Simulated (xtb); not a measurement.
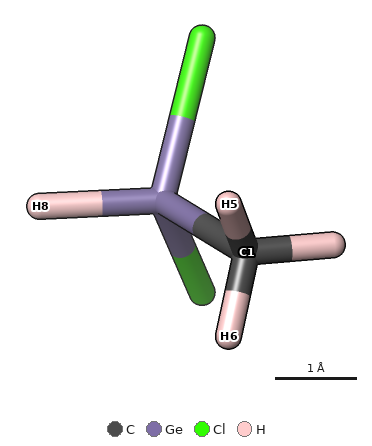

**Figure 1.** The structure as given in the input (stick view, seen at an oblique angle; atoms are numbered from 1 in the order of the input). Sticks mark near contacts.

Run report: CH4Cl2Ge, frequency calculation (part 1 of 2)

System: CH4Cl2Ge, SMILES [CH3][GeH]([Cl])[Cl].
Method: GFN2-xTB (xtb 6.7.1 later snapshot).

The geometry was optimised with GFN2-xTB.

Input file (struc.xyz)
```
8
start
C     -0.19546800     1.07994000    -0.13397700
Ge     0.06330700    -0.85965900     0.20121500
Cl     2.06104200    -1.22204000     0.79242600
Cl    -0.27341400    -1.94397900    -1.58278800
H     -1.20999200     1.27857000    -0.46535000
H      0.00022300     1.65302100     0.76702600
H      0.49400300     1.40464400    -0.90970800
H     -0.84760100    -1.44769700     1.27525700
```

Launch command:
```bash
xtb struc.xyz --hess --raman --ptb --parallel 1 > out.txt
```

The program's output
```
* xtb version 6.7.1
   ID    Z sym.   atoms
    1    6 C      1
    2   32 Ge     2
    3   17 Cl     3, 4
    4    1 H      5-8

           -------------------------------------------------
          |                Calculation Setup                |
           -------------------------------------------------

          program call               : xtb struc.xyz --hess --raman --ptb --parallel 1
          coordinate file            : struc.xyz
          omp threads                :                     1

           -------------------------------------------------
          |                 G F N 2 - x T B                 |
           -------------------------------------------------

      * Hamiltonian:
        H0-scaling (s, p, d)           1.850000    2.230000    2.230000
        zeta-weighting                 0.500000
      * Dispersion:
        s8                             2.700000
        a1                             0.520000
        a2                             5.000000
        s9                             5.000000
      * Repulsion:
        kExp                           1.500000    1.000000
        rExp                           1.000000
      * Coulomb:
        alpha                          2.000000
        third order                    shell-resolved
        anisotropic                    true
        a3                             3.000000
        a5                             4.000000
        cn-shift                       1.200000
        cn-exp                         4.000000
        max-rad                        5.000000

          ...................................................
          :                      SETUP                      :
          :.................................................:
          :  # basis functions                  38          :
          :  # atomic orbitals                  35          :
          :  # shells                           15          :
          :  # electrons                        26          :
          :  max. iterations                   250          :
          :  Hamiltonian                  GFN2-xTB          :
          :  restarted?                      false          :
          :  GBSA solvation                  false          :
          :  PC potential                    false          :
          :  electronic temp.          300.0000000     K    :
          :  accuracy                    1.0000000          :
          :  -> integral cutoff          0.2500000E+02      :
          :  -> integral neglect         0.1000000E-07      :
          :  -> SCF convergence          0.1000000E-05 Eh   :
          :  -> wf. convergence          0.1000000E-03 e    :
          :  Broyden damping             0.4000000          :
          :  net charge                          0          :
          :  unpaired electrons                  0          :
          ...................................................

 iter      E             dE          RMSdq      gap      omega  full diag
   1    -15.1891991 -0.151892E+02  0.512E+00    6.65       0.0  T
   2    -15.0830084  0.106191E+00  0.803E+00    7.61       1.0  T
   3    -15.3525102 -0.269502E+00  0.378E+00    7.16       1.0  T
   4    -15.3586934 -0.618313E-02  0.131E+00    7.10       1.0  T
   5    -15.3711395 -0.124462E-01  0.406E-01    6.96       1.0  T
   6    -15.3714484 -0.308929E-03  0.239E-01    6.97       1.0  T
   7    -15.3715630 -0.114567E-03  0.483E-02    6.98       1.0  T
   8    -15.3715683 -0.525127E-05  0.286E-02    6.97       1.2  T
   9    -15.3715688 -0.554298E-06  0.129E-02    6.97       2.7  T
  10    -15.3715695 -0.645298E-06  0.657E-03    6.97       5.4  T
  11    -15.3715695 -0.364372E-07  0.132E-03    6.97      26.8  T
  12    -15.3715695 -0.310056E-08  0.627E-04    6.97      56.4  T
  13    -15.3715695 -0.753113E-09  0.435E-04    6.97      81.3  T

   *** convergence criteria satisfied after 13 iterations ***

         #    Occupation            Energy/Eh            Energy/eV
      -------------------------------------------------------------
         1        2.0000           -1.0548715             -28.7045
       ...           ...                  ...                  ...
         7        2.0000           -0.4700554             -12.7909
         8        2.0000           -0.4698745             -12.7859
         9        2.0000           -0.4670972             -12.7104
        10        2.0000           -0.4397552             -11.9663
        11        2.0000           -0.4374719             -11.9042
        12        2.0000           -0.4316134             -11.7448
        13        2.0000           -0.4262994             -11.6002 (HOMO)
        14                         -0.1702934              -4.6339 (LUMO)
        15                         -0.1226252              -3.3368
        16                         -0.1060333              -2.8853
        17                         -0.0622443              -1.6938
        18                          0.0151352               0.4119
       ...                                ...                  ...
        35                          1.1900157              32.3820
      -------------------------------------------------------------
                  HL-Gap            0.2560060 Eh            6.9663 eV
             Fermi-level           -0.2982964 Eh           -8.1171 eV

 SCC (total)                   0 d,  0 h,  0 min,  0.006 sec
 SCC setup                      ...        0 min,  0.000 sec (  1.083%)
 Dispersion                     ...        0 min,  0.000 sec (  0.518%)
 classical contributions        ...        0 min,  0.000 sec (  0.108%)
 integral evaluation            ...        0 min,  0.001 sec ( 13.422%)
 iterations                     ...        0 min,  0.004 sec ( 60.898%)
 molecular gradient             ...        0 min,  0.001 sec ( 22.602%)
 printout                       ...        0 min,  0.000 sec (  0.996%)

         :::::::::::::::::::::::::::::::::::::::::::::::::::::
         ::                     SUMMARY                     ::
         :::::::::::::::::::::::::::::::::::::::::::::::::::::
         :: total energy             -15.302635178626 Eh    ::
         :: gradient norm              0.000026110807 Eh/a0 ::
         :: HOMO-LUMO gap              6.966278735306 eV    ::
         ::.................................................::
         :: SCC energy               -15.371564075950 Eh    ::
         :: -> isotropic ES           -0.000420955733 Eh    ::
         :: -> anisotropic ES          0.000842663295 Eh    ::
         :: -> anisotropic XC          0.003407054162 Eh    ::
         :: -> dispersion             -0.005474466331 Eh    ::
         :: repulsion energy           0.068928897323 Eh    ::
         :: add. restraining           0.000000000000 Eh    ::
         :: total charge              -0.000000000000 e     ::
         :::::::::::::::::::::::::::::::::::::::::::::::::::::

           -------------------------------------------------
          |                Numerical Hessian                |
           -------------------------------------------------
step length          :   0.00500
SCC accuracy         :   0.30000
Hessian scale factor :   1.00000
frozen atoms in %    :   0.00000    0
RMS gradient         :   0.00003
estimated CPU  time      0.00 min
Hessian matrix computed using GFN2-xTB.

           -------------------------------------------------
          |                      P T B                      |
           -------------------------------------------------

                              @@@ @

Calculating vibrational intensities using PTB ...
estimated CPU  time      0.02 min
... done.

writing file <hessian>, containing the non-mass-weighted Hessian matrix in atomic units (Eₕ/Bohr²).

 projected vibrational frequencies (cm⁻¹)
eigval :       -0.00    -0.00    -0.00    -0.00     0.00     0.00
eigval :       95.03   131.73   138.63   154.82   354.74   364.56
eigval :      555.22   596.81   622.13   774.92   800.30  1305.84
eigval :     1439.61  1440.06  1785.49  3013.41  3032.23  3035.62
           -------------------------------------------------
          |                Property Printout                |
           -------------------------------------------------

    * Orbital Energies and Occupations

         #    Occupation            Energy/Eh            Energy/eV
      -------------------------------------------------------------
         1        2.0000           -1.0548707             -28.7045
         2        2.0000           -1.0537142             -28.6730
         3        2.0000           -0.6537711             -17.7900
         4        2.0000           -0.5989879             -16.2993
         5        2.0000           -0.5027016             -13.6792
         6        2.0000           -0.5020386             -13.6612
         7        2.0000           -0.4700570             -12.7909
         8        2.0000           -0.4698744             -12.7859
         9        2.0000           -0.4670978             -12.7104
        10        2.0000           -0.4397546             -11.9663
        11        2.0000           -0.4374722             -11.9042
        12        2.0000           -0.4316126             -11.7448
        13        2.0000           -0.4263005             -11.6002 (HOMO)
        14                         -0.1702958              -4.6340 (LUMO)
        15                         -0.1226281              -3.3369
        16                         -0.1060357              -2.8854
        17                         -0.0622466              -1.6938
        18                          0.0151359               0.4119
        19                          0.0171546               0.4668
        20                          0.0179461               0.4883
        21                          0.0184049               0.5008
        22                          0.0186168               0.5066
        23                          0.0186608               0.5078
        24                          0.0227541               0.6192
       ...                                ...                  ...
        35                          1.1900124              32.3819
      -------------------------------------------------------------
                  HL-Gap            0.2560047 Eh            6.9662 eV
             Fermi-level           -0.2982982 Eh           -8.1171 eV

     #   Z          covCN         q      C6AA      α(0)
     1   6          3.659    -0.148    23.677     6.983
     2  32          3.448     0.256   170.730    23.675
     3  17          0.817    -0.162   104.118    15.610
     4  17          0.817    -0.162   104.118    15.610
     5   1          0.925     0.067     2.116     2.275
     6   1          0.925     0.067     2.117     2.275
     7   1          0.925     0.072     2.059     2.244
     8   1          0.931     0.008     2.922     2.673

 Mol. C6AA /au·bohr⁶  :       1957.778500
 Mol. C8AA /au·bohr⁸  :      91986.316048
 Mol. α(0) /au        :         71.343094

Wiberg/Mayer (AO) data.
largest (>0.10) Wiberg bond orders for each atom

 ---------------------------------------------------------------------------
     #   Z sym  total        # sym  WBO       # sym  WBO       # sym  WBO
```

Run time: the xtb run behind this (8 atoms in its input) took 1.3 s of wall time on one thread of Arm Neoverse V1. The host was shared with other jobs, which can slow a run.
